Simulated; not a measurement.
## Run report: TaPNH5Cl3F, molecular dynamics (part 1 of 3)

TaPNH5Cl3F, computed with RHF/def2-SVP.

It belongs to a series of runs on one base structure; here: dynamics from the highest image of the converged band. Figures and captions count atoms from 1; the log counts them from 0 in places.

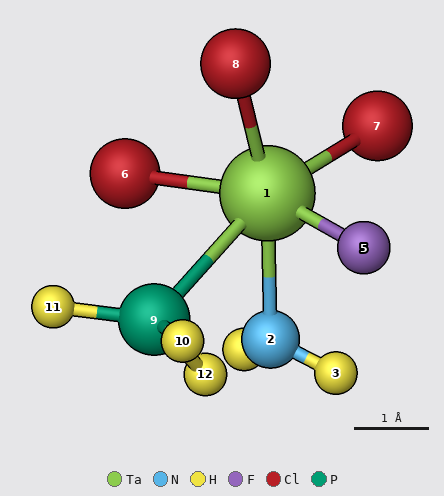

**Figure 1.** The starting structure (ball-and-stick view, seen at a tilt; atoms are numbered from 1 in the order of the input). Sticks mark near contacts. Bond lengths as drawn: Cl–Ta 2.33 to 2.36 Å, F–Ta 1.88 Å, H–N 1.01 Å, H–P 1.40 to 1.63 Å, N–Ta 2.16 Å and P–Ta 2.74 Å.

Input
```yaml
crystal:
  periodic: [false, false, false]
  atoms:
    - { symbol: Ta, position_ang: [-0.0502, -0.157235, -0.176022] }
    - { symbol: "N", position_ang: [2.103377, -0.004075, -0.286208] }
    - { symbol: H, position_ang: [2.562563, 0.094494, 0.607301] }
    - { symbol: H, position_ang: [2.500319, 0.663893, -0.928306] }
    - { symbol: F, position_ang: [0.38124, -0.933547, 1.482958] }
    - { symbol: Cl, position_ang: [-0.000862, 0.432808, -2.460758] }
    - { symbol: Cl, position_ang: [-0.401978, 1.98654, 0.677074] }
    - { symbol: Cl, position_ang: [-2.196966, -1.070612, -0.212043] }
    - { symbol: P, position_ang: [1.089681, -2.489278, -1.045334] }
    - { symbol: H, position_ang: [0.990876, -3.619297, -0.224955] }
    - { symbol: H, position_ang: [0.832673, -2.986545, -2.327131] }
    - { symbol: H, position_ang: [2.217575, -1.352144, -0.758578] }
basis:
  gaussian: { orbitals: def2-SVP }
hamiltonian:
  xc: hf
md:
  timestep: 0.5
  n_steps: 200
  ensemble: nve
  temperature: 100.0
  initial_velocities: maxwell_boltzmann
  seed: 2113
```

Machine: 4 threads of Intel Xeon @ 2.90GHz (Ice Lake), 32 GiB of memory available, shared host.

Command:
```bash
dft run input.yaml --threads 4 --pin off --max-ram 5120MiB --backend cpu --events-out ev --progress --plain --runs-dir out
```

What the program printed
```
Engine: dft, x86_64-unknown-linux-gnu
Functional definition: HF
  exchange = exact_x
  correlation = 0
1617 factors; integrals over basis functions are off by at most 3.5e-4 eV
mean field evaluation 1: about -52564.3059 eV, gradient 5.3e1 eV
mean field evaluation 2: about -52564.5185 eV, gradient 5.4e1 eV
mean field evaluation 4: about -52571.2669 eV, gradient 5.2e0 eV
mean field evaluation 8: about -52571.3886 eV, gradient 6.2e-1 eV
mean field -52571.39077727 eV, -1931.9629768962 hartree, gradient 7.7e-5 eV, S^2 0.000000; 0 other end points of the search recorded, 0 dependent functions left out
the calculation of the forces begins
reference -52571.39077727 eV, -1931.9629768962 hartree; 50, 50 occupied and 107, 107 virtual orbitals, 1617 factors
md step     0: t =     0.00 fs  T =   100.0 K  F+E_penalty+E_count = -52571.39077727 eV  E_kin = 0.129260 eV  conserved = -52571.26151727 eV  (43 SCF iters)
these checks for a lower state are left out or cut short: starts, cluster_reference, orbital_swaps, neighbouring_geometries, increment
1617 factors; integrals over basis functions are off by at most 3.5e-4 eV
mean field evaluation 16: about -52571.0618 eV, gradient 6.6e-3 eV
mean field -52571.38969655 eV, -1931.9629371805 hartree, gradient 1.5e-5 eV, S^2 0.000000; 0 other end points of the search recorded, 0 dependent functions left out
the calculation of the forces begins
reference -52571.38969655 eV, -1931.9629371805 hartree; 50, 50 occupied and 107, 107 virtual orbitals, 1617 factors
md step     1: t =     0.50 fs  T =    99.2 K  F+E_penalty+E_count = -52571.38969655 eV  E_kin = 0.128193 eV  conserved = -52571.26150366 eV  (43 SCF iters)
[... from here on the SCF iterations and repeated set-up lines of each step are left out, up to the last step ...]
md step     2: t =     1.00 fs  T =    96.8 K  F+E_penalty+E_count = -52571.38665686 eV  E_kin = 0.125187 eV  conserved = -52571.26146958 eV  (43 SCF iters)
md step     3: t =     1.50 fs  T =    93.4 K  F+E_penalty+E_count = -52571.38219025 eV  E_kin = 0.120766 eV  conserved = -52571.26142382 eV  (43 SCF iters)
md step     4: t =     2.00 fs  T =    89.5 K  F+E_penalty+E_count = -52571.37701711 eV  E_kin = 0.115640 eV  conserved = -52571.26137663 eV  (43 SCF iters)
md step     5: t =     2.50 fs  T =    85.5 K  F+E_penalty+E_count = -52571.37188587 eV  E_kin = 0.110549 eV  conserved = -52571.26133672 eV  (43 SCF iters)
md step     6: t =     3.00 fs  T =    82.1 K  F+E_penalty+E_count = -52571.36743172 eV  E_kin = 0.106122 eV  conserved = -52571.26131001 eV  (43 SCF iters)
md step     7: t =     3.50 fs  T =    79.5 K  F+E_penalty+E_count = -52571.36408217 eV  E_kin = 0.102783 eV  conserved = -52571.26129871 eV  (43 SCF iters)
md step     8: t =     4.00 fs  T =    77.9 K  F+E_penalty+E_count = -52571.36202141 eV  E_kin = 0.100720 eV  conserved = -52571.26130173 eV  (42 SCF iters)
md step     9: t =     4.50 fs  T =    77.3 K  F+E_penalty+E_count = -52571.36120774 eV  E_kin = 0.099893 eV  conserved = -52571.26131522 eV  (43 SCF iters)
md step    10: t =     5.00 fs  T =    77.4 K  F+E_penalty+E_count = -52571.36143136 eV  E_kin = 0.100097 eV  conserved = -52571.26133418 eV  (42 SCF iters)
md step    11: t =     5.50 fs  T =    78.2 K  F+E_penalty+E_count = -52571.36239604 eV  E_kin = 0.101044 eV  conserved = -52571.26135230 eV  (42 SCF iters)
md step    12: t =     6.00 fs  T =    79.3 K  F+E_penalty+E_count = -52571.36381774 eV  E_kin = 0.102454 eV  conserved = -52571.26136367 eV  (43 SCF iters)
md step    13: t =     6.50 fs  T =    80.6 K  F+E_penalty+E_count = -52571.36552698 eV  E_kin = 0.104165 eV  conserved = -52571.26136151 eV  (43 SCF iters)
md step    14: t =     7.00 fs  T =    82.2 K  F+E_penalty+E_count = -52571.36757152 eV  E_kin = 0.106231 eV  conserved = -52571.26134036 eV  (43 SCF iters)
md step    15: t =     7.50 fs  T =    84.3 K  F+E_penalty+E_count = -52571.37030122 eV  E_kin = 0.109004 eV  conserved = -52571.26129674 eV  (43 SCF iters)
md step    16: t =     8.00 fs  T =    87.6 K  F+E_penalty+E_count = -52571.37442166 eV  E_kin = 0.113192 eV  conserved = -52571.26122958 eV  (43 SCF iters)
md step    17: t =     8.50 fs  T =    92.7 K  F+E_penalty+E_count = -52571.38100852 eV  E_kin = 0.119868 eV  conserved = -52571.26114041 eV  (42 SCF iters)
md step    18: t =     9.00 fs  T =   100.9 K  F+E_penalty+E_count = -52571.39148807 eV  E_kin = 0.130457 eV  conserved = -52571.26103154 eV  (43 SCF iters)
md step    19: t =     9.50 fs  T =   113.5 K  F+E_penalty+E_count = -52571.40760972 eV  E_kin = 0.146706 eV  conserved = -52571.26090336 eV  (42 SCF iters)
md step    20: t =    10.00 fs  T =   132.1 K  F+E_penalty+E_count = -52571.43144748 eV  E_kin = 0.170693 eV  conserved = -52571.26075406 eV  (44 SCF iters)
md step    21: t =    10.50 fs  T =   158.5 K  F+E_penalty+E_count = -52571.46544599 eV  E_kin = 0.204864 eV  conserved = -52571.26058246 eV  (44 SCF iters)
md step    22: t =    11.00 fs  T =   195.0 K  F+E_penalty+E_count = -52571.51246464 eV  E_kin = 0.252063 eV  conserved = -52571.26040155 eV  (44 SCF iters)
md step    23: t =    11.50 fs  T =   244.0 K  F+E_penalty+E_count = -52571.57562935 eV  E_kin = 0.315362 eV  conserved = -52571.26026705 eV  (43 SCF iters)
md step    24: t =    12.00 fs  T =   307.3 K  F+E_penalty+E_count = -52571.65757142 eV  E_kin = 0.397242 eV  conserved = -52571.26032903 eV  (43 SCF iters)
md step    25: t =    12.50 fs  T =   384.8 K  F+E_penalty+E_count = -52571.75832870 eV  E_kin = 0.497433 eV  conserved = -52571.26089559 eV  (44 SCF iters)
md step    26: t =    13.00 fs  T =   470.9 K  F+E_penalty+E_count = -52571.87107512 eV  E_kin = 0.608629 eV  conserved = -52571.26244614 eV  (44 SCF iters)
md step    27: t =    13.50 fs  T =   549.6 K  F+E_penalty+E_count = -52571.97577794 eV  E_kin = 0.710378 eV  conserved = -52571.26540021 eV  (44 SCF iters)
md step    28: t =    14.00 fs  T =   592.2 K  F+E_penalty+E_count = -52572.03472963 eV  E_kin = 0.765420 eV  conserved = -52571.26930946 eV  (44 SCF iters)
md step    29: t =    14.50 fs  T =   565.2 K  F+E_penalty+E_count = -52572.00208728 eV  E_kin = 0.730565 eV  conserved = -52571.27152187 eV  (44 SCF iters)
md step    30: t =    15.00 fs  T =   461.8 K  F+E_penalty+E_count = -52571.86441511 eV  E_kin = 0.596868 eV  conserved = -52571.26754690 eV  (44 SCF iters)
md step    31: t =    15.50 fs  T =   341.5 K  F+E_penalty+E_count = -52571.69896348 eV  E_kin = 0.441411 eV  conserved = -52571.25755281 eV  (44 SCF iters)
md step    32: t =    16.00 fs  T =   312.7 K  F+E_penalty+E_count = -52571.65664983 eV  E_kin = 0.404141 eV  conserved = -52571.25250867 eV  (45 SCF iters)
md step    33: t =    16.50 fs  T =   424.3 K  F+E_penalty+E_count = -52571.80832030 eV  E_kin = 0.548509 eV  conserved = -52571.25981089 eV  (46 SCF iters)
md step    34: t =    17.00 fs  T =   603.5 K  F+E_penalty+E_count = -52572.04983586 eV  E_kin = 0.780036 eV  conserved = -52571.26979938 eV  (47 SCF iters)
md step    35: t =    17.50 fs  T =   738.8 K  F+E_penalty+E_count = -52572.22794521 eV  E_kin = 0.954993 eV  conserved = -52571.27295252 eV  (45 SCF iters)
md step    36: t =    18.00 fs  T =   779.8 K  F+E_penalty+E_count = -52572.27836719 eV  E_kin = 1.007951 eV  conserved = -52571.27041657 eV  (45 SCF iters)
md step    37: t =    18.50 fs  T =   740.6 K  F+E_penalty+E_count = -52572.22376080 eV  E_kin = 0.957290 eV  conserved = -52571.26647044 eV  (46 SCF iters)
md step    38: t =    19.00 fs  T =   659.5 K  F+E_penalty+E_count = -52572.11574306 eV  E_kin = 0.852417 eV  conserved = -52571.26332580 eV  (46 SCF iters)
md step    39: t =    19.50 fs  T =   571.0 K  F+E_penalty+E_count = -52571.99940681 eV  E_kin = 0.738076 eV  conserved = -52571.26133069 eV  (46 SCF iters)
md step    40: t =    20.00 fs  T =   498.8 K  F+E_penalty+E_count = -52571.90495683 eV  E_kin = 0.644784 eV  conserved = -52571.26017242 eV  (43 SCF iters)
md step    41: t =    20.50 fs  T =   457.3 K  F+E_penalty+E_count = -52571.85063737 eV  E_kin = 0.591128 eV  conserved = -52571.25950942 eV  (46 SCF iters)
md step    42: t =    21.00 fs  T =   454.9 K  F+E_penalty+E_count = -52571.84712646 eV  E_kin = 0.587968 eV  conserved = -52571.25915843 eV  (46 SCF iters)
md step    43: t =    21.50 fs  T =   495.8 K  F+E_penalty+E_count = -52571.90003900 eV  E_kin = 0.640920 eV  conserved = -52571.25911852 eV  (47 SCF iters)
md step    44: t =    22.00 fs  T =   580.5 K  F+E_penalty+E_count = -52572.00988145 eV  E_kin = 0.750313 eV  conserved = -52571.25956867 eV  (47 SCF iters)
md step    45: t =    22.50 fs  T =   702.9 K  F+E_penalty+E_count = -52572.16942003 eV  E_kin = 0.908546 eV  conserved = -52571.26087434 eV  (46 SCF iters)
md step    46: t =    23.00 fs  T =   847.1 K  F+E_penalty+E_count = -52572.35850922 eV  E_kin = 1.094956 eV  conserved = -52571.26355335 eV  (46 SCF iters)
md step    47: t =    23.50 fs  T =   982.0 K  F+E_penalty+E_count = -52572.53733615 eV  E_kin = 1.269326 eV  conserved = -52571.26800980 eV  (44 SCF iters)
md step    48: t =    24.00 fs  T =  1059.5 K  F+E_penalty+E_count = -52572.64302992 eV  E_kin = 1.369448 eV  conserved = -52571.27358167 eV  (45 SCF iters)
md step    49: t =    24.50 fs  T =  1027.4 K  F+E_penalty+E_count = -52572.60466188 eV  E_kin = 1.327985 eV  conserved = -52571.27667713 eV  (46 SCF iters)
md step    50: t =    25.00 fs  T =   874.2 K  F+E_penalty+E_count = -52572.40076183 eV  E_kin = 1.129940 eV  conserved = -52571.27082133 eV  (46 SCF iters)
md step    51: t =    25.50 fs  T =   687.4 K  F+E_penalty+E_count = -52572.14473818 eV  E_kin = 0.888521 eV  conserved = -52571.25621733 eV  (46 SCF iters)
md step    52: t =    26.00 fs  T =   624.9 K  F+E_penalty+E_count = -52572.05756652 eV  E_kin = 0.807765 eV  conserved = -52571.24980179 eV  (46 SCF iters)
md step    53: t =    26.50 fs  T =   749.4 K  F+E_penalty+E_count = -52572.22987612 eV  E_kin = 0.968672 eV  conserved = -52571.26120444 eV  (47 SCF iters)
md step    54: t =    27.00 fs  T =   947.5 K  F+E_penalty+E_count = -52572.49872486 eV  E_kin = 1.224727 eV  conserved = -52571.27399818 eV  (47 SCF iters)
md step    55: t =    27.50 fs  T =  1071.7 K  F+E_penalty+E_count = -52572.66154006 eV  E_kin = 1.385270 eV  conserved = -52571.27626981 eV  (46 SCF iters)
md step    56: t =    28.00 fs  T =  1071.6 K  F+E_penalty+E_count = -52572.65691857 eV  E_kin = 1.385150 eV  conserved = -52571.27176889 eV  (46 SCF iters)
md step    57: t =    28.50 fs  T =   979.5 K  F+E_penalty+E_count = -52572.53253374 eV  E_kin = 1.266126 eV  conserved = -52571.26640755 eV  (47 SCF iters)
md step    58: t =    29.00 fs  T =   849.9 K  F+E_penalty+E_count = -52572.36106523 eV  E_kin = 1.098523 eV  conserved = -52571.26254263 eV  (46 SCF iters)
md step    59: t =    29.50 fs  T =   726.6 K  F+E_penalty+E_count = -52572.19944796 eV  E_kin = 0.939173 eV  conserved = -52571.26027528 eV  (46 SCF iters)
md step    60: t =    30.00 fs  T =   637.3 K  F+E_penalty+E_count = -52572.08285025 eV  E_kin = 0.823743 eV  conserved = -52571.25910696 eV  (47 SCF iters)
md step    61: t =    30.50 fs  T =   596.8 K  F+E_penalty+E_count = -52572.03004635 eV  E_kin = 0.771417 eV  conserved = -52571.25862965 eV  (47 SCF iters)
md step    62: t =    31.00 fs  T =   611.2 K  F+E_penalty+E_count = -52572.04878423 eV  E_kin = 0.790087 eV  conserved = -52571.25869703 eV  (47 SCF iters)
md step    63: t =    31.50 fs  T =   679.5 K  F+E_penalty+E_count = -52572.13779334 eV  E_kin = 0.878356 eV  conserved = -52571.25943765 eV  (47 SCF iters)
md step    64: t =    32.00 fs  T =   792.0 K  F+E_penalty+E_count = -52572.28494379 eV  E_kin = 1.023709 eV  conserved = -52571.26123488 eV  (47 SCF iters)
md step    65: t =    32.50 fs  T =   926.3 K  F+E_penalty+E_count = -52572.46199317 eV  E_kin = 1.197369 eV  conserved = -52571.26462410 eV  (47 SCF iters)
md step    66: t =    33.00 fs  T =  1043.0 K  F+E_penalty+E_count = -52572.61807182 eV  E_kin = 1.348236 eV  conserved = -52571.26983565 eV  (46 SCF iters)
md step    67: t =    33.50 fs  T =  1086.5 K  F+E_penalty+E_count = -52572.67989360 eV  E_kin = 1.404442 eV  conserved = -52571.27545125 eV  (45 SCF iters)
md step    68: t =    34.00 fs  T =  1007.6 K  F+E_penalty+E_count = -52572.57886956 eV  E_kin = 1.302395 eV  conserved = -52571.27647478 eV  (45 SCF iters)
md step    69: t =    34.50 fs  T =   820.0 K  F+E_penalty+E_count = -52572.32669757 eV  E_kin = 1.059934 eV  conserved = -52571.26676367 eV  (46 SCF iters)
md step    70: t =    35.00 fs  T =   646.5 K  F+E_penalty+E_count = -52572.08796803 eV  E_kin = 0.835706 eV  conserved = -52571.25226186 eV  (46 SCF iters)
md step    71: t =    35.50 fs  T =   635.8 K  F+E_penalty+E_count = -52572.07409528 eV  E_kin = 0.821775 eV  conserved = -52571.25232028 eV  (47 SCF iters)
md step    72: t =    36.00 fs  T =   787.7 K  F+E_penalty+E_count = -52572.28470878 eV  E_kin = 1.018173 eV  conserved = -52571.26653581 eV  (46 SCF iters)
md step    73: t =    36.50 fs  T =   956.8 K  F+E_penalty+E_count = -52572.51249284 eV  E_kin = 1.236800 eV  conserved = -52571.27569246 eV  (46 SCF iters)
md step    74: t =    37.00 fs  T =  1025.9 K  F+E_penalty+E_count = -52572.60065125 eV  E_kin = 1.326138 eV  conserved = -52571.27451319 eV  (45 SCF iters)
md step    75: t =    37.50 fs  T =   983.3 K  F+E_penalty+E_count = -52572.54020280 eV  E_kin = 1.270967 eV  conserved = -52571.26923550 eV  (45 SCF iters)
md step    76: t =    38.00 fs  T =   874.8 K  F+E_penalty+E_count = -52572.39531246 eV  E_kin = 1.130735 eV  conserved = -52571.26457781 eV  (46 SCF iters)
md step    77: t =    38.50 fs  T =   750.2 K  F+E_penalty+E_count = -52572.23138022 eV  E_kin = 0.969734 eV  conserved = -52571.26164592 eV  (47 SCF iters)
md step    78: t =    39.00 fs  T =   644.1 K  F+E_penalty+E_count = -52572.09254936 eV  E_kin = 0.832530 eV  conserved = -52571.26001939 eV  (47 SCF iters)
md step    79: t =    39.50 fs  T =   576.6 K  F+E_penalty+E_count = -52572.00445440 eV  E_kin = 0.745303 eV  conserved = -52571.25915146 eV  (45 SCF iters)
md step    80: t =    40.00 fs  T =   558.7 K  F+E_penalty+E_count = -52571.98103522 eV  E_kin = 0.722238 eV  conserved = -52571.25879759 eV  (46 SCF iters)
md step    81: t =    40.50 fs  T =   594.8 K  F+E_penalty+E_count = -52572.02780310 eV  E_kin = 0.768775 eV  conserved = -52571.25902774 eV  (46 SCF iters)
md step    82: t =    41.00 fs  T =   681.2 K  F+E_penalty+E_count = -52572.14071627 eV  E_kin = 0.880560 eV  conserved = -52571.26015664 eV  (47 SCF iters)
md step    83: t =    41.50 fs  T =   803.8 K  F+E_penalty+E_count = -52572.30165824 eV  E_kin = 1.039003 eV  conserved = -52571.26265540 eV  (45 SCF iters)
md step    84: t =    42.00 fs  T =   932.5 K  F+E_penalty+E_count = -52572.47222838 eV  E_kin = 1.205327 eV  conserved = -52571.26690143 eV  (44 SCF iters)
md step    85: t =    42.50 fs  T =  1019.7 K  F+E_penalty+E_count = -52572.59048271 eV  E_kin = 1.318117 eV  conserved = -52571.27236563 eV  (45 SCF iters)
md step    86: t =    43.00 fs  T =  1011.6 K  F+E_penalty+E_count = -52572.58353615 eV  E_kin = 1.307547 eV  conserved = -52571.27598932 eV  (45 SCF iters)
md step    87: t =    43.50 fs  T =   886.3 K  F+E_penalty+E_count = -52572.41747705 eV  E_kin = 1.145590 eV  conserved = -52571.27188726 eV  (44 SCF iters)
md step    88: t =    44.00 fs  T =   710.5 K  F+E_penalty+E_count = -52572.17730683 eV  E_kin = 0.918396 eV  conserved = -52571.25891080 eV  (44 SCF iters)
md step    89: t =    44.50 fs  T =   627.6 K  F+E_penalty+E_count = -52572.06215967 eV  E_kin = 0.811213 eV  conserved = -52571.25094701 eV  (46 SCF iters)
md step    90: t =    45.00 fs  T =   716.5 K  F+E_penalty+E_count = -52572.18555337 eV  E_kin = 0.926206 eV  conserved = -52571.25934695 eV  (46 SCF iters)
```

Timing: the run behind this (12 atoms in its input) took 8.5 min of wall time on 4 threads of Intel Xeon Platinum 8375C (Ice Lake). The machine was shared, and the program was a development build.
